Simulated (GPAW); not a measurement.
# Near-edge structure at the P K edge of P (Cmce)

What does one-electron theory with a core hole give for the P K edge of P (Cmce)?

Main program and level: GPAW 26.7.0; X-ray absorption from dipole matrix elements to empty bands, plane-wave PAW PBE.

**1. The structure**

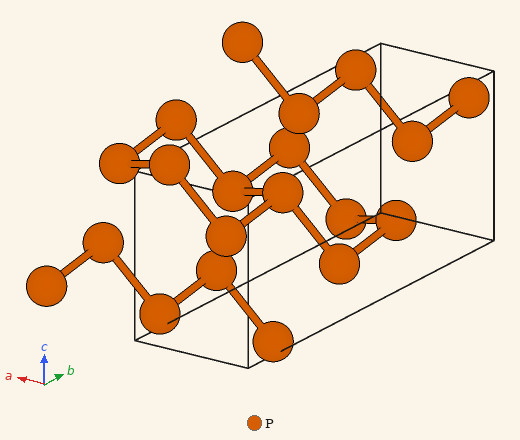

The starting structure, seen from a free direction (phosphorus orange). 2×1×1 cells are drawn. This picture shows the conventional cell, with its axes. Some periodic images of atoms are drawn too.

**2. Ground state of the crystal**

A plain self-consistent run shows whether there is a gap, which decides the set-up of the core-hole run.

Input file scf.py:

```python
import numpy as np
from ase import Atoms
from ase.parallel import parprint, paropen
from gpaw import GPAW, PW, FermiDirac, Mixer, MixerDif, setup_paths
from gpaw.test import gen
setup_paths.insert(0, '.')
gen('P', name='nch1s', xcname='PBE', corehole=(1, 0, 0), write_xml=True)
from gpaw.mpi import world
world.barrier()

atoms = Atoms('P4',
    cell=[[1.6582, -5.242, 0],
     [1.6582, 5.242, 0],
     [0, 0, 4.3793]],
    scaled_positions=[[0.39838, 0.60162, 0.41932],
     [0.10162, 0.89838, 0.91932],
     [0.60162, 0.39838, 0.58068],
     [0.89838, 0.10162, 0.08068]],
    pbc=True)
atoms.calc = calc = GPAW(legacy_gpaw=True, mode=PW(430, force_complex_dtype=True), xc='PBE', setups={0: 'nch1s'},
    kpts={'size': (8, 8, 6), 'gamma': True}, occupations=FermiDirac(0.05),
    charge=0, mixer=Mixer(0.1, 5, 50), maxiter=150,
    convergence={'density': 0.0001, 'eigenstates': 1e-6}, txt='scf.txt')
energy = atoms.get_potential_energy() + calc.get_reference_energy()
ef = calc.get_fermi_level()
out = dict(energy=energy, fermi=ef, forces=atoms.get_forces().tolist())
parprint(f'all-electron energy {energy:.4f} eV, Fermi level {ef:.4f} eV')
ev = np.array([[calc.get_eigenvalues(k, s) for k in range(len(calc.get_ibz_k_points()))] for s in range(calc.get_number_of_spins())])
out['homo'], out['lumo'], out['counts'] = ev[ev < ef].max(), ev[ev > ef].min(), sorted(set((ev < ef).sum((0, 2)).tolist()))
out['filled'] = (ev[:, 0] < ef).sum(1).tolist()
import json
with paropen('out.json', 'w') as f:
    json.dump(out, f)
```

Launch:

```
$ OMP_NUM_THREADS=1 mpirun -n 4 gpaw python scf.py
```

Numbers of over 12 decimals in the logs are rounded to 6 here.

What it wrote:

```text
Input parameters:
  convergence: {density: 0.0001,
                eigenstates: 1e-06}
  kpts: {gamma: True,
         size: (8, 8, 6)}
  maxiter: 150
  mixer: {backend: pulay,
          beta: 0.1,
          method: separate,
          nmaxold: 5,
          weight: 50}
  mode: {ecut: 430.0,
         force_complex_dtype: True,
         name: pw}
  occupations: {fixmagmom: False,
                name: fermi-dirac,
                width: 0.05}
  setups: {0: nch1s}
  xc: PBE

Initialize ...

[... PAW data sets ...]

Reference energy: -37211.654899  # eV

Spin-paired calculation

[... convergence settings ...]
Symmetries present (total): 2
  [... symmetry matrices ...]

384 k-points: 8 x 8 x 6 Monkhorst-Pack grid + [1/16,1/16,1/12]
114 k-points in the irreducible part of the Brillouin zone
       k-points in crystal coordinates                weights
   0:     0.00000000    0.00000000    0.00000000          1/384
   1:     0.00000000    0.00000000    0.16666667          2/384
   2:     0.00000000    0.00000000    0.33333333          2/384
   3:     0.00000000    0.00000000    0.50000000          1/384
   4:     0.12500000   -0.12500000   -0.33333333          2/384
   5:     0.12500000   -0.12500000   -0.16666667          2/384
   6:     0.12500000   -0.12500000    0.00000000          2/384
   7:     0.12500000   -0.12500000    0.16666667          2/384
   8:     0.12500000   -0.12500000    0.33333333          2/384
   9:     0.12500000   -0.12500000    0.50000000          2/384
          ...
 113:     0.50000000    0.50000000    0.50000000          1/384

Wave functions: Plane wave expansion
  Cutoff energy: 430.000 eV
  Number of coefficients (min, max): 1524, 1564
  Pulay-stress correction: 0.000000 eV/Ang^3 (de/decut=0.000000)
  Using FFTW library
  Wavefunction extrapolation:
    Improved wavefunction reuse through dual PAW basis

Occupation numbers: Fermi-Dirac:
  width: 0.0500  # eV

Eigensolver
   Davidson(niter=2)

Densities:
  Coarse grid: 27*27*21 grid
  Fine grid: 54*54*42 grid
  Total Charge: 0.000000

Density mixing:
  Method: separate
  Backend: pulay
  Linear mixing parameter: 0.1
  old densities: 5
  Width of damping distribution: 1.1
  Damping of long wavelength oscillations: 50

[... Hamiltonian set-up ...]
Number of atoms: 4
Number of atomic orbitals: 16
Number of bands in calculation: 16
Number of valence electrons: 20
Bands to converge: occupied

... initialized

Initializing position-dependent things.

Density initialized from atomic densities
Creating initial wave functions:
  16 bands from LCAO basis set

             P

           P
         P

       P

Atomic positions and initial magnetic moments

Positions:
   0 P      1.658200    1.065384    1.836328    ( 0.0000,  0.0000,  0.0000)
   1 P      1.658200    4.176616    4.025978    ( 0.0000,  0.0000,  0.0000)
   2 P      1.658200   -1.065384    2.542972    ( 0.0000,  0.0000,  0.0000)
   3 P      1.658200   -4.176616    0.353322    ( 0.0000,  0.0000,  0.0000)

Unit cell:
           periodic     x           y           z      points  spacing
  1. axis:    yes    1.658200   -5.242000    0.000000    27     0.1171
  2. axis:    yes    1.658200    5.242000    0.000000    27     0.1171
  3. axis:    yes    0.000000    0.000000    4.379300    21     0.2085

  Lengths:   5.498017   5.498017   4.379300
  Angles:   90.000000  90.000000 144.892586

Effective grid spacing dv^(1/3) = 0.1707

iter:   1   -21.306883
iter:   2   -21.364275   -1.39  -1.00
iter:   3   -21.299040   -2.47  -1.05
iter:   4   -21.294456   -2.68  -1.35
iter:   5   -21.290047c  -3.42  -1.96
iter:   6   -21.289851c  -4.98  -2.65
iter:   7   -21.289738c  -4.45  -2.77
iter:   8   -21.289752c  -4.89  -3.13
iter:   9   -21.289692c  -5.55  -3.04
iter:  10   -21.289689c  -6.15c -3.61
iter:  11   -21.289695c  -6.21c -3.80
iter:  12   -21.289688c  -6.17c -3.60
iter:  13   -21.289688c  -8.14c -4.13c

Converged after 13 iterations.

Dipole moment: (0.000000, 0.000000, -0.000000) |e|*Ang

Energy contributions relative to reference atoms: (reference = -37211.654899)

Kinetic:        +24.741095
Potential:      -23.372834
External:        +0.000000
XC:             -22.561922
Entropy (-ST):   -0.001222
Local:           -0.095416
SIC:             +0.000000
--------------------------
Free energy:    -21.290299
Extrapolated:   -21.289688

Showing only first 2 kpts
 Kpt  Band  Eigenvalues  Occupancy
  0     8      4.07134    2.00000
  0     9      5.27607    2.00000
  0    10      7.38428    0.00000
  0    11      7.74187    0.00000

  1     8      4.38876    2.00000
  1     9      4.83096    2.00000
  1    10      7.75830    0.00000
  1    11      8.29337    0.00000

Fermi level: 6.71915

Gap: 0.157 eV
Transition (v -> c):
  (s=0, k=50, n=9, [0.38, -0.38, 0.00]) -> (s=0, k=94, n=10, [0.50, 0.12, 0.00])
Direct/indirect transitions are different
Direct gap: 0.312 eV
Transition at: (s=0, k=110, n=9, [0.50, 0.50, 0.00])

Forces in eV/Ang:
  0 P     0.00000    0.12873    0.08809
  1 P     0.00000   -0.12873    0.08809
  2 P     0.00000   -0.12873   -0.08809
  3 P     0.00000    0.12873   -0.08809
Scalar-relativistic atomic PBE calculation for P (Phosphorus, Z=15)
Core hole in 1s state (1s occupation: 2.0)
450 radial gridpoints.
|------------------------------------------------|
|------------------------------------------------|
[... the atom generator's iteration count ...]

Energy contributions:
-------------------------
Kinetic:     +342.906436
XC:           -22.991824
Potential:   -661.790396
-------------------------
Total:       -341.875784

state      eigenvalue         ekin         rmax
-----------------------------------------------
1s^2.0 :   -76.579645   106.980195        0.068
2s^2.0 :    -6.393391    15.726762        0.419
2p^6.0 :    -4.575064    14.823216        0.354
3s^2.0 :    -0.513310     2.126100        1.575
3p^3.0 :    -0.202354     1.433676        1.835
-----------------------------------------------
(units: Bohr and Hartree)

Generating PAW setup
Kinetic energy of the core from tauc = 335.182992
Cutoffs:
rc(s)=1.800
rc(p)=1.800
rc(d)=1.800
rc(vbar)=1.620
rc(comp)=1.800
rc(nct)=1.800

Kinetic energy of the core states: 334.353209
Charge: 0.0
Core electrons: 10.0
Valence electrons: 5.0
Pseudo-core charge: 0.177519
Shape function alpha=3.086
Pseudo-electron charge 5.446445
state    eigenvalue         norm
--------------------------------
3s(2) :    -0.513310     1.123125
*s    :     0.486690
3p(3) :    -0.202354     1.007558
*p    :     0.797646
*d    :     0.000000
--------------------------------

Diagonalizing with gridspacing h=0.050

state   all-electron     PAW
-------------------------------
3s:      -0.513310    -0.513614
3p:      -0.202354    -0.202609
*d:                    0.037583
*f:                    0.071811
-------------------------------
all-electron energy -37232.9446 eV, Fermi level 6.7191 eV
```

It took 15 s on 4 MPI ranks of Intel Xeon Platinum 8488C (Sapphire Rapids), shared host; peak memory 0.2 GiB.

The mesh shows a gap of only 0.16 eV, so the system is treated as a metal and the core electron is put at the Fermi level (neutral cell).

**3. Reference energy of the supercell**

The photon energy needs a difference of total energies, so the cell and mesh of the coming hole run are first run without a hole.

Edit scf.py of step 2 so:

```diff
@@ -10,13 +10,17 @@
 
-atoms = Atoms('P4',
-    cell=[[1.6582, -5.242, 0],
-     [1.6582, 5.242, 0],
-     [0, 0, 4.3793]],
-    scaled_positions=[[0.39838, 0.60162, 0.41932],
-     [0.10162, 0.89838, 0.91932],
-     [0.60162, 0.39838, 0.58068],
-     [0.89838, 0.10162, 0.08068]],
+atoms = Atoms('P8',
+    cell=[[3.3164, 0, 4.3793],
+     [-3.3164, 0, 4.3793],
+     [1.6582, -5.242, 0]],
+    scaled_positions=[[0.51047, 0.90885, 0.79676],
+     [0.01047, 0.40885, 0.79676],
+     [0.90885, 0.01047, 0.20324],
+     [0.40885, 0.51047, 0.20324],
+     [0.48953, 0.09115, 0.20324],
+     [0.98953, 0.59115, 0.20324],
+     [0.09115, 0.98953, 0.79676],
+     [0.59115, 0.48953, 0.79676]],
     pbc=True)
 atoms.calc = calc = GPAW(legacy_gpaw=True, mode=PW(430, force_complex_dtype=True), xc='PBE', setups={0: 'nch1s'},
-    kpts={'size': (8, 8, 6), 'gamma': True}, occupations=FermiDirac(0.05),
+    kpts={'size': (4, 4, 4), 'gamma': True}, occupations=FermiDirac(0.1),
     charge=0, mixer=Mixer(0.1, 5, 50), maxiter=150,
```

What it wrote:

```text
Input parameters:
  convergence: {density: 0.0001,
                eigenstates: 1e-06}
  kpts: {gamma: True,
         size: (4, 4, 4)}
  maxiter: 150
  mixer: {backend: pulay,
          beta: 0.1,
          method: separate,
          nmaxold: 5,
          weight: 50}
  mode: {ecut: 430.0,
         force_complex_dtype: True,
         name: pw}
  occupations: {fixmagmom: False,
                name: fermi-dirac,
[...]
--------------------------------
3s(2) :    -0.513310     1.123125
*s    :     0.486690
3p(3) :    -0.202354     1.007558
*p    :     0.797646
*d    :     0.000000
--------------------------------

Diagonalizing with gridspacing h=0.050

state   all-electron     PAW
-------------------------------
3s:      -0.513310    -0.513614
3p:      -0.202354    -0.202609
*d:                    0.037583
*f:                    0.071811
-------------------------------
all-electron energy -74465.9282 eV, Fermi level 6.6804 eV
[key lines of the parts left out:]
Converged after 13 iterations.
Dipole moment: (-0.000000, -0.000000, 0.000000) |e|*Ang
Free energy:    -42.622283
Fermi level: 6.68044
```

The job ended after 14 s (4 MPI ranks; peak memory 0.22 GiB).

Reference energy: -74465.928 eV with the cores included.

[end of part 1 of 2]

[Banner, clock and machine lines of the logs are left out without a mark of their own.]

[Logs are printed without paths, hosts, clocks, repeated set-up lines and the standing remarks that a program may print on its own settings, such as how far it seeks lower states.]

[Hosts, paths, dates, database ids (printed as entryN), source tags and the programs' standing remarks are cut or masked in the printed files.]

[Lists of maxima count a maximum above −3 eV only where it reaches 4 % of the highest in the window and stands out from its surroundings by 2 % of it (1.5 % where it reaches 55 %); shoulders and weaker maxima are passed over, and of the rest the first, up to two pre-edge ones and the few strongest are named.]
